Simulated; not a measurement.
# Simulated STM of Ag(221), part 3 of 3

What would an STM show on Ag(221) at several biases?

Plane-wave DFT, PBEsol, built-in PAW (the session's first sound run).

So far, work function, upper face (eV): step 2 (relaxation, PBEsol) 4.38; step 3 (band densities for the images, PBEsol) 4.39; step 4 (another functional: hamiltonian.xc = "rpbe") 4.08.

## Step 5: Another functional: hamiltonian.xc = "lda"

This step: plane-wave DFT, LDA, built-in PAW; Tersoff-Hamann images, but for the change named below.

The geometry is kept and the functional is LDA; other changes against the main runs: but for the change named below files.

File input.yaml:

```yaml
crystal:
  lattice:
    - [2.89206674, 0.0, 0.0]
    - [0.0, 8.67620021, 0.0]
    - [0.0, 0.0, 25.8616666667]
  atoms:
    - { symbol: Ag, position: [0.5, 0.83333333, 0.3286717793] }
    - { symbol: Ag, position: [0.0, 0.11111111, 0.3550299671] }
    - { symbol: Ag, position: [0.5, 0.38888889, 0.3813881549] }
    - { symbol: Ag, position: [0.0, 0.66666667, 0.4077463427] }
    - { symbol: Ag, position: [0.5, 0.9429077365, 0.4322884347] }
    - { symbol: Ag, position: [0.0, 0.2223370588, 0.4580658093] }
    - { symbol: Ag, position: [0.5, 0.5027880096, 0.4847024815] }
    - { symbol: Ag, position: [0.0, 0.7783098086, 0.5110159897] }
    - { symbol: Ag, position: [0.5, 0.0564341137, 0.5348810076] }
    - { symbol: Ag, position: [0.0, 0.3357045321, 0.559952608] }
    - { symbol: Ag, position: [0.5, 0.6183317065, 0.5902263398] }
    - { symbol: Ag, position: [0.0, 0.8928467344, 0.6136737217] }
    - { symbol: Ag, position: [0.5, 0.1648363189, 0.6377340801] }
    - { symbol: Ag, position: [0.0, 0.4359195863, 0.6606101415] }
kpoints:
  mp_grid: { grid: [20, 8, 1] }
hamiltonian:
  xc: lda
scf:
  occupations: { method: fermi_dirac, width: 0.05 }
  convergence: { dr2_threshold: 1.0e-09 }
  n_extra_bands: 28
efield:
  axis: 3
  dipole_correction: true
  ramp_position: 0.97
  ramp_width: 0.06
output:
  band_densities: [{ e_range: [-1.0, 0] }, { e_range: [0, 1.0] }]
  write_potential: true
  write_density: true
  volumetric_format: npy
```

Launch:

```
dft run input.yaml --threads 8 --pin off --max-ram 12288MiB --backend cpu --events-out ev --progress --plain --runs-dir out
```

Numbers of over 12 decimals in the logs are rounded to 6 here.

What it wrote:

```text
[...]
Crystal: 14 atoms, lattice volume = 648.925 Å³
Basis set: ecut = 420 eV, 12699 PW (Γ)
Bands: 161, of which v1, the nominal top of the filled ones, is band 133 counted from 1 (132 counted from 0)
Symmetry: 2 space group operations
[...]
k-points: 55 of 160 (time reversal used)
[...]
SCF iter   1: F=—  HF=-104409.851632 eV  |F-HF|=—  |Δ(HF+E_count)|=         —  Δρ=7.86e-3  dr2=3.46e-1  ethr=1.77e-3  p=-0.009 e·Å  D=-2.54e-3 V/Å  ΔV_dip=0.07 eV  dr2_dipole=1.12e-3  V_vac-E_F(+/−)=4.64/4.58 eV  ⟨swp⟩=6.9  Hψ=35832  notcnv=0  defer=683
[...]
SCF iter  10: F=-104409.761045 eV  HF=-104409.761045 eV  |F-HF|=4.37e-11  |Δ(HF+E_count)|=  5.82e-11  Δρ=1.18e-7  dr2=1.18e-10  ethr=1.00e-12  p=-0.005 e·Å  D=-1.36e-3 V/Å  ΔV_dip=0.04 eV  dr2_dipole=1.25e-12  V_vac-E_F(+/−)=4.69/4.65 eV  ⟨swp⟩=15.1  Hψ=35379  notcnv=0
SCF 1 converged in 10 iterations: F = -104409.761045 eV  dr2 = 1.18e-10
[...]
SCF converged after 10 iterations
Free energy (F): -104409.761045 eV
[...]
Internal energy: -104409.722235 eV  (E = F + TS)
E sigma→0 (E₀):  -104409.741640 eV
Entropy (-TS):   -0.038810 eV (-2.772 meV/atom)
Fermi energy:    3.305006 eV
Dipole field:    D = -0.001366 V/Å  (p = -0.004897 e·Å, saw-weighted, corrected)
Work function:   Φ+ = 4.6866 eV   Φ− = 4.6513 eV
[...]
--- Band table (eV; the first three rows and the last of 55) ---
  k-point 0: bands = [... 129 lower, 0.5756, 0.6378, 0.6569, 0.8583, 1.6592, 2.4276, 2.9054, 3.6658, ... 24 higher]
  k-point 1: bands = [... 129 lower, 0.5719, 0.5994, 0.6436, 1.1181, 1.5964, 2.3678, 3.1186, 3.6179, ... 24 higher]
  k-point 2: bands = [... 129 lower, 0.5554, 0.6126, 0.8704, 1.3612, 1.7109, 2.3841, 3.2988, 3.5918, ... 24 higher]
  k-point 54: bands = [... 129 lower, 3.1336, 3.9515, 3.9553, 3.9975, 4.0098, 4.8830, 4.9171, 5.5542, ... 24 higher]
--- Band densities, each state counted as filled ---
  window                                       electrons  max residual (eV)  cut levels
  e_range: [-1, 0]                              3.625000             2.9e-6           0
  e_range: [0, 1]                               4.587500             4.9e-4           0
```

Elapsed: 4.5 min, on 8 threads of Arm Neoverse N1, shared host; peak memory 7.5 GiB.

Numbers from this step:

* energy at zero smearing: -104409.7416 eV
* work function, upper face: 4.687 eV
* work function, lower face: 4.651 eV
* dipole along the normal: -0.004897 e·Å
* decay constant at -1 V: 1.204 Å⁻¹
* decay constant at +1 V: 1.083 Å⁻¹
* step between the vacuum levels: 0.03530 eV

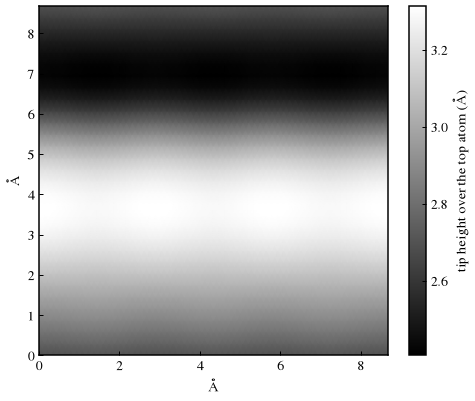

Tip height over the top atom over a1 and a2. Constant current at the density 1.084e-04 e/Å^3, sample bias -1 V. The cell is repeated, with its origin at the lower left corner.

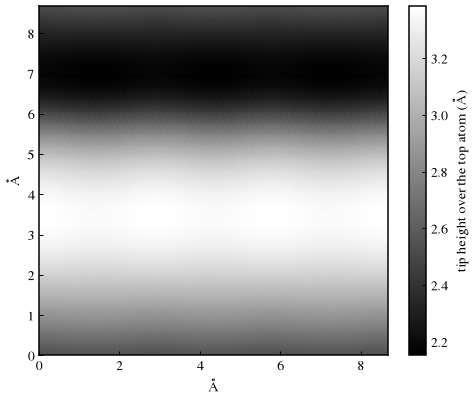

Tip height over the top atom over a1 and a2. Constant current at the density 3.023e-04 e/Å^3, sample bias +1 V. The cell is repeated, with its origin at the lower left corner.

The work function comes to 4.69 eV, +0.30 eV from the first level.

## Step 6: The same run with other settings

This step: plane-wave DFT, PBEsol, built-in PAW; Tersoff-Hamann images.

A run with a changed input: it repeats the earlier run that gave the images with kpoints.mp_grid.grid from [20, 8, 1] to [5, 2, 1]; its output block differs too.

input.yaml, as its differences from that of step 5:

```diff
@@ -21,5 +21,5 @@
 kpoints:
-  mp_grid: { grid: [20, 8, 1] }
+  mp_grid: { grid: [5, 2, 1] }
 hamiltonian:
-  xc: lda
+  xc: pbesol
 scf:
```

What it wrote:

```text
[...]
Crystal: 14 atoms, lattice volume = 648.925 Å³
Basis set: ecut = 420 eV, 12699 PW (Γ)
Bands: 161, of which v1, the nominal top of the filled ones, is band 133 counted from 1 (132 counted from 0)
Symmetry: 2 space group operations
[...]
k-points: 6 of 10
[...]
SCF iter   1: F=—  HF=-105308.051540 eV  |F-HF|=—  |Δ(HF+E_count)|=         —  Δρ=5.81e-3  dr2=2.18e-1  ethr=1.77e-3  p=-0.009 e·Å  D=-2.54e-3 V/Å  ΔV_dip=0.07 eV  dr2_dipole=7.00e-4  V_vac-E_F(+/−)=4.27/4.21 eV  ⟨swp⟩=7.2  Hψ=3875  notcnv=0  defer=48
[...]
SCF iter  12: F=-105308.002329 eV  HF=-105308.002329 eV  |F-HF|=8.00e-10  |Δ(HF+E_count)|=  1.46e-11  Δρ=1.85e-7  dr2=4.60e-10  ethr=1.00e-12  p=-0.005 e·Å  D=-1.33e-3 V/Å  ΔV_dip=0.03 eV  dr2_dipole=8.45e-11  V_vac-E_F(+/−)=4.25/4.21 eV  ⟨swp⟩=14.7  Hψ=4007  notcnv=0
SCF 1 converged in 12 iterations: F = -105308.002329 eV  dr2 = 4.60e-10
[...]
SCF converged after 12 iterations
Free energy (F): -105308.002329 eV
[...]
Internal energy: -105307.957696 eV  (E = F + TS)
E sigma→0 (E₀):  -105307.980012 eV
Entropy (-TS):   -0.044633 eV (-3.188 meV/atom)
Fermi energy:    3.720333 eV
Dipole field:    D = -0.001320 V/Å  (p = -0.004735 e·Å, saw-weighted, corrected)
Work function:   Φ+ = 4.2451 eV   Φ− = 4.2110 eV
[...]
--- Band table (eV; the first three rows and the last of 6) ---
  k-point 0: bands = [... 129 lower, 0.8291, 0.9115, 0.9121, 1.1135, 1.9378, 2.7052, 3.1711, 3.9579, ... 24 higher]
  k-point 1: bands = [... 129 lower, 0.8160, 0.8294, 1.3196, 2.5314, 2.6458, 2.9329, 2.9905, 3.1415, ... 24 higher]
  k-point 2: bands = [... 129 lower, 1.2201, 1.3817, 2.1189, 2.1355, 2.8369, 3.7544, 4.1272, 4.8579, ... 24 higher]
  k-point 5: bands = [... 129 lower, 2.3964, 3.8633, 3.9349, 5.2515, 5.3037, 5.5564, 6.0414, 6.0962, ... 24 higher]
--- Band densities, each state counted as filled ---
  window                                       electrons  max residual (eV)  cut levels
  e_range: [-1, 0]                              3.000000             1.9e-6           0
  e_range: [0, 1]                               4.600000             4.7e-4           0
```

It took 28 s on 8 threads; peak memory 2.6 GiB.

| quantity | this run | earlier run | difference |
| --- | --- | --- | --- |
| work function, upper face (eV) | 4.245 | 4.391 | -0.15 |
| work function, lower face (eV) | 4.211 | 4.353 | -0.14 |
| dipole along the normal (e·Å) | -0.004735 | -0.005357 | 6.2e-4 |
| decay constant at -1 V (Å⁻¹) | 1.163 | 1.164 | -4.6e-4 |
| corrugation at -1 V, setpoint from 3 Å (Å) | 0.9338 | 0.9169 | 0.017 |
| decay constant at +1 V (Å⁻¹) | 1.049 | 1.037 | 0.013 |
| corrugation at +1 V, setpoint from 3 Å (Å) | 1.241 | 1.276 | -0.035 |

What moves beyond 0.01 in its unit (for the dipole 0.5 % and 5e-5 e·Å, for corrugations under 0.1 Å a tenth of their size): work function, upper face (-0.146 eV), work function, lower face (-0.142 eV), dipole along the normal (+0.000622 e·Å), corrugation at +1 V, setpoint from 3 Å (-0.0354 Å) and corrugation at -1 V, setpoint from 3 Å (+0.0169 Å), among others.

The change shows in the results, which are not taken further.

## Step 7: A changed input

Another changed input: it repeats the earlier run that gave the images with scf.eigensolver.kind to davidson and kpoints.mp_grid.grid from [20, 8, 1] to [7, 3, 1]; its output block differs too.

input.yaml, as its differences from that of step 6:

```diff
@@ -21,3 +21,3 @@
 kpoints:
-  mp_grid: { grid: [5, 2, 1] }
+  mp_grid: { grid: [7, 3, 1] }
 hamiltonian:
@@ -28,2 +28,3 @@
   n_extra_bands: 28
+  eigensolver: { kind: davidson }
 efield:
```

What it wrote:

```text
[...]
Crystal: 14 atoms, lattice volume = 648.925 Å³
Basis set: ecut = 420 eV, 12699 PW (Γ)
Bands: 161, of which v1, the nominal top of the filled ones, is band 133 counted from 1 (132 counted from 0)
Symmetry: 2 space group operations
[...]
k-points: 8 of 21 (time reversal used)
[...]
SCF iter   1: F=—  HF=-105308.050587 eV  |F-HF|=—  |Δ(HF+E_count)|=         —  Δρ=5.86e-3  dr2=2.28e-1  ethr=1.77e-3  p=-0.009 e·Å  D=-2.54e-3 V/Å  ΔV_dip=0.07 eV  dr2_dipole=7.22e-4  V_vac-E_F(+/−)=4.43/4.37 eV  ⟨swp⟩=13.8  Hψ=6892  notcnv=0  reapply=6
[...]
SCF iter   9: F=-105307.989728 eV  HF=-105307.989728 eV  |F-HF|=1.44e-9  |Δ(HF+E_count)|=   1.07e-8  Δρ=3.71e-7  dr2=8.67e-10  ethr=7.26e-12 (applied; sched 4.99e-12)  p=-0.005 e·Å  D=-1.43e-3 V/Å  ΔV_dip=0.04 eV  dr2_dipole=1.64e-12  V_vac-E_F(+/−)=4.44/4.40 eV  ⟨swp⟩=3.0  Hψ=2876  notcnv=0
SCF 1 converged in 9 iterations: F = -105307.989728 eV  dr2 = 8.67e-10
[...]
SCF converged after 9 iterations
Free energy (F): -105307.989728 eV
[...]
Internal energy: -105307.967178 eV  (E = F + TS)
E sigma→0 (E₀):  -105307.978453 eV
Entropy (-TS):   -0.022550 eV (-1.611 meV/atom)
Fermi energy:    3.535900 eV
Dipole field:    D = -0.001435 V/Å  (p = -0.005145 e·Å, saw-weighted, corrected)
Work function:   Φ+ = 4.4404 eV   Φ− = 4.4033 eV
[...]
--- Band table (eV; the first three rows and the last of 8) ---
  k-point 0: bands = [... 129 lower, 0.8319, 0.9026, 0.9109, 1.1091, 1.9170, 2.6969, 3.1760, 3.9448, ... 24 higher]
  k-point 1: bands = [... 129 lower, 0.8068, 0.8555, 1.3903, 1.6415, 2.3562, 2.7444, 3.3620, 3.7308, ... 24 higher]
  k-point 2: bands = [... 129 lower, 0.8963, 1.0367, 1.6642, 1.7029, 2.4151, 3.2864, 3.7028, 4.4365, ... 24 higher]
  k-point 7: bands = [... 129 lower, 3.2331, 4.0721, 4.5197, 4.6802, 4.7541, 5.5025, 5.5949, 5.8484, ... 24 higher]
--- Band densities, each state counted as filled ---
  window                                       electrons  max residual (eV)  cut levels
  e_range: [-1, 0]                              3.428571             2.6e-6           0
  e_range: [0, 1]                               4.095238             3.4e-4           0
```

Wall time 55 s (8 threads); peak memory 3.8 GiB; 6.9 min of CPU time.

| quantity | this run | earlier run | difference |
| --- | --- | --- | --- |
| work function, upper face (eV) | 4.440 | 4.391 | 0.049 |
| work function, lower face (eV) | 4.403 | 4.353 | 0.051 |
| dipole along the normal (e·Å) | -0.005145 | -0.005357 | 2.1e-4 |
| decay constant at -1 V (Å⁻¹) | 1.164 | 1.164 | 5.7e-4 |
| corrugation at -1 V, setpoint from 3 Å (Å) | 0.9000 | 0.9169 | -0.017 |
| decay constant at +1 V (Å⁻¹) | 1.039 | 1.037 | 0.0016 |
| corrugation at +1 V, setpoint from 3 Å (Å) | 1.396 | 1.276 | 0.12 |

What moves beyond 0.01 in its unit (for the dipole 0.5 % and 5e-5 e·Å, for corrugations under 0.1 Å a tenth of their size): corrugation at +1 V, setpoint from 3 Å (+0.12 Å), work function, lower face (+0.0507 eV), work function, upper face (+0.0492 eV), dipole along the normal (+0.000212 e·Å) and corrugation at -1 V, setpoint from 3 Å (-0.017 Å).

The change shows in the results, which are not taken further.

## Step 8: Summary of results

- work function: 4.39 eV
- filled states, sample bias -0.3 V, setpoint the mean density at 3 Å: corrugation 0.94 Å, highest over Ag
- filled states, sample bias -0.3 V, setpoint the mean density at 5 Å: corrugation 0.72 Å, highest 0.7 Å off the nearest upper atom (Ag)
- filled states, sample bias -1 V, setpoint the mean density at 3 Å: corrugation 0.92 Å, highest over Ag
- filled states, sample bias -1 V, setpoint the mean density at 5 Å: corrugation 0.62 Å, highest over Ag
- filled states, sample bias -2 V, setpoint the mean density at 3 Å: corrugation 1.0 Å, highest over Ag
- filled states, sample bias -2 V, setpoint the mean density at 5 Å: corrugation 0.69 Å, highest over Ag
- empty states, sample bias +0.3 V, setpoint the mean density at 3 Å: corrugation 1.1 Å, highest over Ag
- empty states, sample bias +0.3 V, setpoint the mean density at 5 Å: corrugation 0.85 Å, highest over Ag
- empty states, sample bias +1 V, setpoint the mean density at 3 Å: corrugation 1.3 Å, highest over Ag
- empty states, sample bias +1 V, setpoint the mean density at 5 Å: corrugation 0.93 Å, highest over Ag
- empty states, sample bias +2 V, setpoint the mean density at 3 Å: corrugation 1.4 Å, highest over Ag
- empty states, sample bias +2 V, setpoint the mean density at 5 Å: corrugation 1.0 Å, highest over Ag

The bright spots lie over Ag or, by bias and height, over a point to the side of Ag in the filled states and over Ag in the empty states, with corrugations from 0.62 to 1.4 Å. Between 3 and 5 Å the density falls as exp(−2κz) with κ from 0.95 to 1.20 Å⁻¹, so the current drops by a factor of 6.6 to 11 per ångström. On this stepped face the corrugation is mostly the profile of the step. The Tersoff-Hamann model takes an s-wave tip and leaves out forces between tip and sample. The in-plane cell was held at the value typed in, not relaxed. Spin-orbit coupling is left out, which matters for the bands of elements this heavy.

[Logs are printed without paths, hosts, clocks, repeated set-up lines and the standing remarks that a program may print on its own settings, such as how far it seeks lower states.]

[Hosts, paths, dates, database ids (printed as entryN), source tags and the programs' standing remarks are cut or masked in the printed files.]
